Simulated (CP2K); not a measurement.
# A workflow on BSiNH6 (SMILES NB[SiH3])

Aim: a geometry optimisation (GFN2-xTB), then a short trajectory (GFN2-xTB) of BSiNH6. 

The calculation is run with CP2K 2026.2.

3 further runs of the same task are left out: 1 that didn't finish, 2 set aside as unsound or not needed.

### 1 The molecule

The species is BSiNH6 (9 atoms), meant as a singlet with charge 0. As SMILES, `NB[SiH3]`. The shape is that of a GFN2-xTB optimisation. The run starts from this shape.

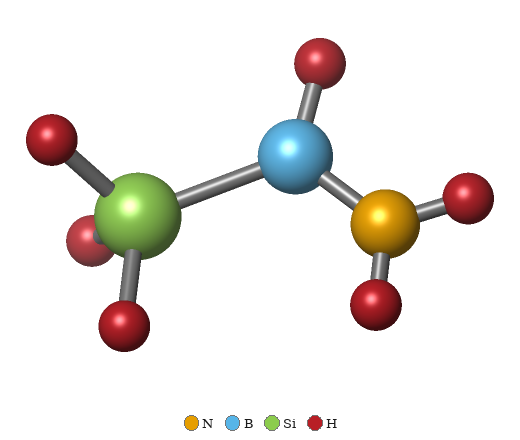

The structure, seen from a chosen angle (nitrogen amber, boron blue, silicon green, hydrogen red).

### 2 A structure relaxation at GFN2-xTB (run 1)

The input, molecule.xyz:

```xyz
9

N     -0.866290     0.746240    -1.137990
B      0.008080     0.805730    -0.070990
Si     0.607470    -0.835160     0.819740
H     -1.231500    -0.112920    -1.518050
H     -1.217540     1.554270    -1.628930
H      0.346710     1.885890     0.259070
H      0.249260    -2.073040     0.097340
H      2.063560    -0.938130     1.014300
H      0.040260    -1.032880     2.165490
```

The input, mol.inp:

```
&GLOBAL
   PROJECT_NAME mol
   RUN_TYPE GEO_OPT
   PRINT_LEVEL LOW
&END GLOBAL

&FORCE_EVAL
   METHOD QUICKSTEP
   &DFT
      CHARGE 0
      MULTIPLICITY 1
      &QS
         METHOD XTB
         EPS_DEFAULT 1.0E-10
         &XTB
            GFN_TYPE TBLITE
            &TBLITE
               METHOD GFN2
            &END TBLITE
            CHECK_ATOMIC_CHARGES F
         &END XTB
      &END QS
      &POISSON
         PERIODIC NONE
         POISSON_SOLVER ANALYTIC
      &END POISSON
      &SCF
         SCF_GUESS ATOMIC
         EPS_SCF 1.0E-07
         MAX_SCF 150
         ADDED_MOS 2
         &DIAGONALIZATION
            ALGORITHM STANDARD
         &END DIAGONALIZATION
         &MIXING
            METHOD DIRECT_P_MIXING
            ALPHA 0.4
         &END MIXING
      &END SCF
      &PRINT
         &MOMENTS
            PERIODIC F
            REFERENCE COM
            MAX_MOMENT 1
         &END MOMENTS
         &MULLIKEN OFF
         &END MULLIKEN
         &HIRSHFELD OFF
         &END HIRSHFELD
      &END PRINT
   &END DFT
   &SUBSYS
      &CELL
         ABC [angstrom] 19.3 20 19.8
         PERIODIC NONE
      &END CELL
      &TOPOLOGY
         COORD_FILE_NAME molecule.xyz
         COORD_FILE_FORMAT XYZ
         &CENTER_COORDINATES
         &END CENTER_COORDINATES
      &END TOPOLOGY
   &END SUBSYS
&END FORCE_EVAL

&MOTION
   &GEO_OPT
      OPTIMIZER LBFGS
      MAX_ITER 100
      MAX_FORCE 4.5E-04
      RMS_FORCE 3.0E-04
   &END GEO_OPT
   &PRINT
      &TRAJECTORY
         &EACH
            GEO_OPT 1
         &END EACH
      &END TRAJECTORY
      &FORCES ON
         &EACH
            GEO_OPT 1
         &END EACH
      &END FORCES
      &RESTART OFF
      &END RESTART
      &RESTART_HISTORY OFF
      &END RESTART_HISTORY
   &END PRINT
&END MOTION
```

Run with:

```
$ OMP_NUM_THREADS=1 cp2k.psmp -i mol.inp > mol.out 2>&1
```

Log:

```text
CP2K| version string:                                       CP2K version 2026.2
[...]
 GLOBAL| Method name                                                        CP2K
[...]
 GLOBAL| Run type                                                        GEO_OPT
[...]
                             - Atoms:                                          9
[...]
                             - Spherical basis functions:                     23
[...]
 Number of electrons:                                                         18
[...]
  *** SCF run converged in    17 steps ***
[...]
 ENERGY| Total FORCE_EVAL ( QS ) energy [hartree]             -8.950464534495325
[...]
 OPT| Step number                                                              1
[...]
 OPT| Total energy [hartree]                                       -8.9504649165
[...]
 ***                    GEOMETRY OPTIMIZATION COMPLETED                      ***
[...]
  *** SCF run converged in     1 steps ***
[...]
  Fermi energy:                                                -0.24945236825461
[...]
 TB_DIPOLE| Moment [Debye]         -1.13878012       0.62980126      -1.45367064
 TB_DIPOLE| Derivative [a.u.]       0.00000000       0.00000000       0.00000000
 ENERGY| Total FORCE_EVAL ( QS ) energy [hartree]             -8.950464916468103
[...]
```

Run time: 0.58 s. Hardware: 1 thread of Arm Neoverse N1, shared host; peak memory 0.14 GiB.

### 3 A short trajectory at GFN2-xTB (NVE dynamics) (run 2)

The input, molecule.xyz:

```xyz
9

N      8.367580    10.840058     8.493558
B      9.242006    10.899415     9.560933
Si     9.841518     9.258433    10.451328
H      8.002543     9.980703     8.113726
H      8.016520    11.647641     8.002817
H      9.580579    11.979304     9.890721
H      9.483186     8.020495     9.729040
H     11.297571     9.155390    10.646022
H      9.274236     9.060737    11.797317
```

The input, run.py:

```python
import numpy as np
from ase.io import read
from ase.calculators.cp2k import CP2K
from ase import units
from ase.md.verlet import VelocityVerlet
from ase.md.velocitydistribution import MaxwellBoltzmannDistribution, Stationary, ZeroRotation

atoms = read("molecule.xyz")
atoms.set_cell([19.3, 20.0, 19.8])
atoms.center()
cp2k_input = """
&FORCE_EVAL
 METHOD QS
 &DFT
  CHARGE 0
  MULTIPLICITY 1
  &QS
   METHOD XTB
   EPS_DEFAULT 1.0E-10
   &XTB
    GFN_TYPE TBLITE
    &TBLITE
     METHOD GFN2
    &END TBLITE
    CHECK_ATOMIC_CHARGES F
   &END XTB
  &END QS
  &POISSON
   PERIODIC NONE
   POISSON_SOLVER ANALYTIC
  &END POISSON
  &SCF
   SCF_GUESS ATOMIC
   EPS_SCF 1.0E-07
   MAX_SCF 150
   ADDED_MOS 2
   &DIAGONALIZATION
    ALGORITHM STANDARD
   &END DIAGONALIZATION
   &MIXING
    METHOD DIRECT_P_MIXING
    ALPHA 0.4
   &END MIXING
  &END SCF
  # extra output
  &PRINT
   &MOMENTS
    PERIODIC F
    REFERENCE COM
    MAX_MOMENT 1
   &END MOMENTS
   &MULLIKEN OFF
   &END MULLIKEN
   &HIRSHFELD OFF
   &END HIRSHFELD
  &END PRINT
 &END DFT
 # atoms, cell and kinds
 &SUBSYS
 &END SUBSYS
&END FORCE_EVAL
"""
calculator = CP2K(command="cp2k.psmp -s", label="gas", inp=cp2k_input, basis_set=None, basis_set_file=None, potential_file=None, pseudo_potential=None, xc=None, cutoff=None, max_scf=None, charge=None, uks=False,
            force_eval_method=None, print_level="LOW", poisson_solver=None, stress_tensor=False)
atoms.calc = calculator
MaxwellBoltzmannDistribution(atoms, temperature_K=300, rng=np.random.default_rng(634))
Stationary(atoms)
ZeroRotation(atoms)
dyn = VelocityVerlet(atoms, timestep=0.5 * units.fs, trajectory="md.traj")
def report():
    print(f"{dyn.nsteps:4d} {atoms.get_potential_energy():16.6f} {atoms.get_kinetic_energy():10.6f} {atoms.get_temperature():8.1f}")
dyn.attach(report)
print("step   Epot/eV   Ekin/eV   T/K")
dyn.run(30)
```

Run with:

```
$ OMP_NUM_THREADS=1 python run.py
```

Log:

```text
run.py:66: DeprecationWarning: Use thermalize_momenta
  MaxwellBoltzmannDistribution(atoms, temperature_K=300, rng=np.random.default_rng(634))
step   Epot/eV   Ekin/eV   T/K
   0      -243.554537   0.427317    367.3
   1      -243.542842   0.415831    357.4
   2      -243.511986   0.385555    331.4
   3      -243.470804   0.345077    296.6
   4      -243.429940   0.304688    261.9
   5      -243.396631   0.271420    233.3
   6      -243.371746   0.246257    211.7
   7      -243.351264   0.225456    193.8
   8      -243.330355   0.204404    175.7
   9      -243.306681   0.180812    155.4
  10      -243.281302   0.155670    133.8
  11      -243.257775   0.132435    113.8
  12      -243.240589   0.115497     99.3
  13      -243.233553   0.108579     93.3
  14      -243.238410   0.113365     97.4
  15      -243.253961   0.128658    110.6
  16      -243.276091   0.150407    129.3
  17      -243.298840   0.172776    148.5
  18      -243.316352   0.190056    163.4
  19      -243.325138   0.198874    171.0
  20      -243.325795   0.199837    171.8
  21      -243.323038   0.197507    169.8
  22      -243.323292   0.198040    170.2
  23      -243.330724   0.205407    176.6
  24      -243.344411   0.218728    188.0
  25      -243.358948   0.232837    200.1
  26      -243.367885   0.241515    207.6
  27      -243.367192   0.240820    207.0
  28      -243.356708   0.230545    198.2
  29      -243.339588   0.213745    183.7
  30      -243.320828   0.195320    167.9
```

gas.out (excerpt; [...] marks lines left out):

```text
CP2K| version string:                                       CP2K version 2026.2
[...]
 GLOBAL| Method name                                                        CP2K
[...]
 GLOBAL| Run type                                                   ENERGY_FORCE
[...]
 *** WARNING in qs_kind_types.F:2330 :: Information provided in the input ***
 *** file regarding BASIS for KIND <N> will be ignored!                   ***
 *** WARNING in qs_kind_types.F:2330 :: Information provided in the input ***
 *** file regarding BASIS for KIND <B> will be ignored!                   ***
 *** WARNING in qs_kind_types.F:2330 :: Information provided in the input ***
 *** file regarding BASIS for KIND <Si> will be ignored!                  ***
 *** WARNING in qs_kind_types.F:2330 :: Information provided in the input ***
 *** file regarding BASIS for KIND <H> will be ignored!                   ***
[...]
  *** SCF run converged in    11 steps ***
[...]
  Fermi energy:                                                -0.25075759982170
[...]
 TB_DIPOLE| Moment [Debye]         -1.05276589       0.61176183      -1.34478485
 TB_DIPOLE| Derivative [a.u.]       0.00000000       0.00000000       0.00000000
 ENERGY| Total FORCE_EVAL ( QS ) energy [hartree]             -8.942994786717412
[...]
 Number of electrons:                                                         18
[...]
```

Run time: 2.5 s. Hardware: 1 thread of Arm Neoverse N1, shared host; peak memory 0.14 GiB.

Steps, from the record of the run:

```csv
step,potential energy change (eV),largest force (eV/Å),temperature (K)
0,0.0000,0.0119,367
2,0.0426,1.6128,331
4,0.1246,2.5071,262
6,0.1828,2.3336,212
8,0.2242,2.2461,176
10,0.2732,3.1203,134
12,0.3139,3.9861,99
14,0.3161,4.1590,97
16,0.2784,3.4826,129
18,0.2382,2.2689,163
20,0.2287,1.3879,172
22,0.2312,1.7959,170
24,0.2101,1.4303,188
26,0.1867,1.2490,208
28,0.1978,2.1164,198
30,0.2337,2.9156,168
```

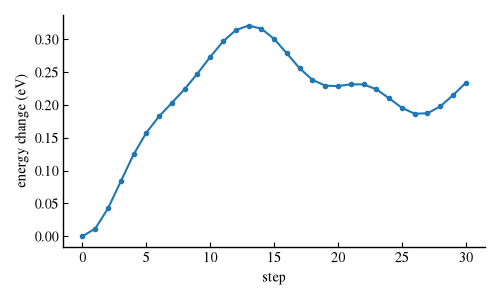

Energy along the run.

### 4 Results

| quantity | value |
| --- | --- |
| run 1, GFN2-xTB: total energy at the end | -8.95046 Eh |
| run 1, GFN2-xTB: dipole moment (from atomic charges alone) | 1.95 D |
| run 2, GFN2-xTB: potential energy of the last frame | -8.94188 Eh |

The dipole (run 1, GFN2-xTB) comes from point charges on the atoms alone, without atomic dipoles, so it is partial. The optimisation (run 1, GFN2-xTB) took 1 steps and changed the energy by -0.000 eV. The run spans only 15 fs, so it is not equilibrated: the temperature averages 173 K over its second half, against 367 K at the start, as kinetic energy flows into the vibrations of a start near a minimum.
